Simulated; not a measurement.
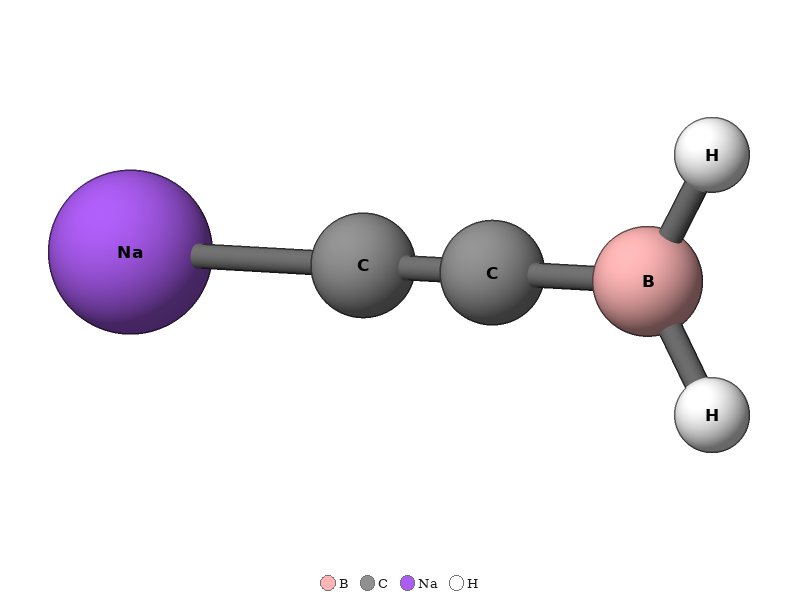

The computed structure is the end point of a PBE0-D4/def2-TZVP optimisation. No frequency run is at hand to confirm it as a minimum. Method: RKS PBE0-D4/def2-TZVPP.

What does the calculation give?

The species is C₂H₂BNa.
- HOMO energy (Kohn–Sham orbital): −5.83 eV
- LUMO energy (Kohn–Sham orbital): −1.61 eV
- HOMO–LUMO gap: 4.22 eV

Time and hardware: the PBE0-D4/def2-TZVPP run behind this (6 atoms in its input) took 1.9 s (wall time) on 2 threads of Arm Neoverse V2. The host was shared, and the program was a development build.
